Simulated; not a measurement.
Cl2GaH2N

The calculation's input:

```
crystal:
  periodic: [false, false, false]
  atoms:
    - { symbol: Ga, position_ang: [0.0, 0.0, 0.0] }
    - { symbol: "N", position_ang: [0.0, 0.0, 1.93] }
    - { symbol: H, position_ang: [-0.877, -0.2713, 2.46] }
    - { symbol: H, position_ang: [0.877, 0.2713, 2.46] }
    - { symbol: Cl, position_ang: [1.9398, 0.0, -1.12] }
    - { symbol: Cl, position_ang: [-1.9398, 0.0, -1.12] }
basis:
  gaussian: { orbitals: def2-SVP }
hamiltonian:
  xc: pbe
  dispersion: d4
relax:
  f_tol: 0.02
  max_steps: 40
output:
  orbitals: {}
```

Command:

```sh
dft run input.yaml --threads 1 --pin off --max-ram 2048MiB --backend cpu --events-out ev --progress --plain --runs-dir out
```

The fields are those of the run's last geometry, not of the input's.

Method: RKS PBE-D4/def2-SVP.

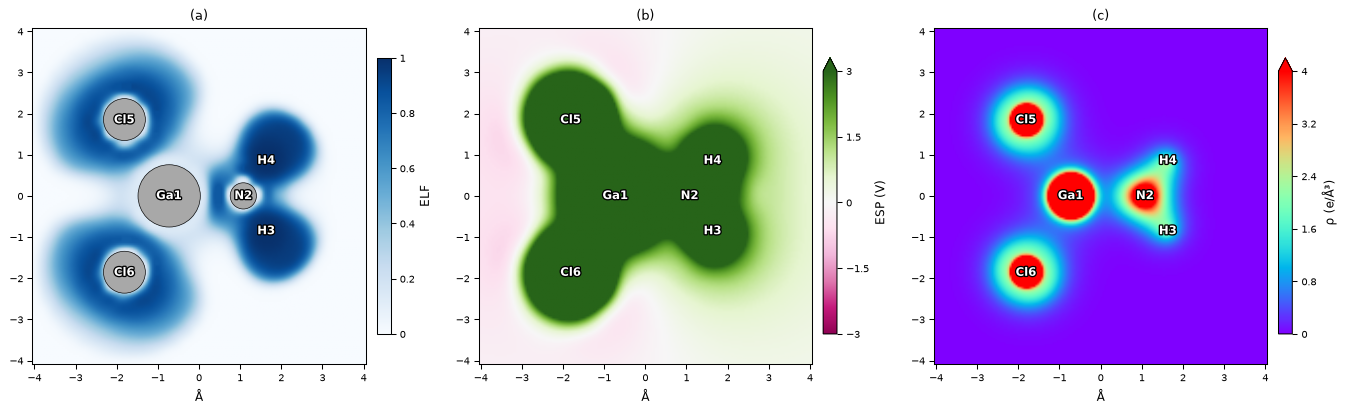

Figure 1. (a) electron localisation function; (b) electrostatic potential; (c) total electron density on the molecular plane. Grey discs cover the atomic cores in the ELF map.

> Describe what can be read from this map.

Atoms in the plane: Ga, N, H and Cl.
Ga–N (1.80 Å): ρ at the midpoint is about 0.92 e/Å³; the ELF peaks at about 0.85 in the valence shell of N, 0.7 Å from its nucleus, and is about 0.25 at the midpoint.
Ga–Cl (2.15 Å): ρ is about 0.68 e/Å³ halfway; the ELF peaks at about 0.85 in the valence shell of Cl, 0.8 Å from its nucleus, and is about 0.55 at the midpoint.
N–H (1.02 Å): ρ is about 2.7 e/Å³ halfway; the ELF climbs to about 1 towards the hydrogen, as it does in any bond to H; a covalent bond by its length.
The ELF also peaks beside Cl6 and Cl5, away from the bonds: lone-pair regions.
In this plane, outside the dense part of the molecule, the potential is most negative (−0.7 V) near Cl5 and Cl6.

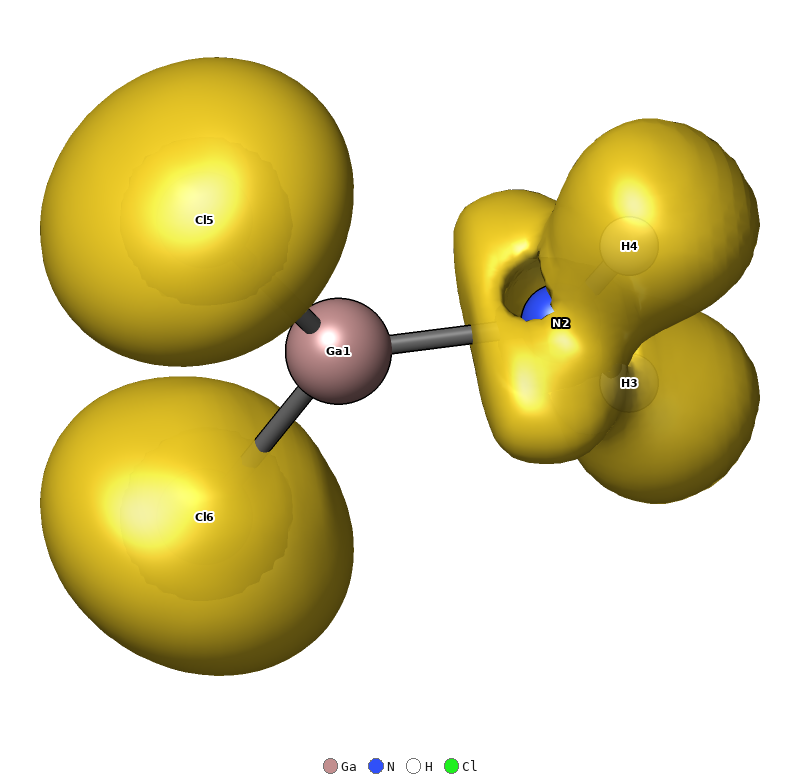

Figure 2. Isosurface of the electron localisation function at 0.75 (yellow), seen at an oblique angle. Core shells and regions of very low density are left out.

> What do the ELF domains correspond to?

At this value the surface marks out two regions wrapped around Cl (the valence shell of each) and one joined region spread over several atoms (H, N), in which their bonds and any lone pairs are merged.

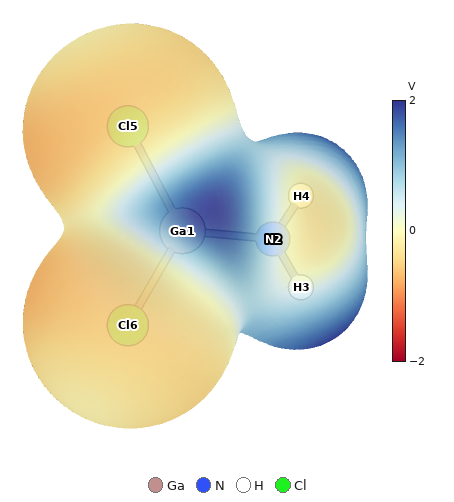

Figure 3. The molecular electrostatic potential painted on the density surface at 0.002 e/bohr³, seen at a tilt; the colour scale runs from red (negative) to blue (positive).

> Describe the electrostatic potential map.

The most negative region (about −0.7 V, or −16 kcal/mol for a unit charge) lies over Cl5 and Cl6, the most positive (about +1.9 V, or +44 kcal/mol for a unit charge) over Ga1, H3 and H4.

The PBE-D4/def2-SVP relaxation behind this (6 atoms in its input) took 22 s on one thread of Arm Neoverse V2, with a peak memory of 0.13 GiB. The host was shared with other jobs. The program was a development build.
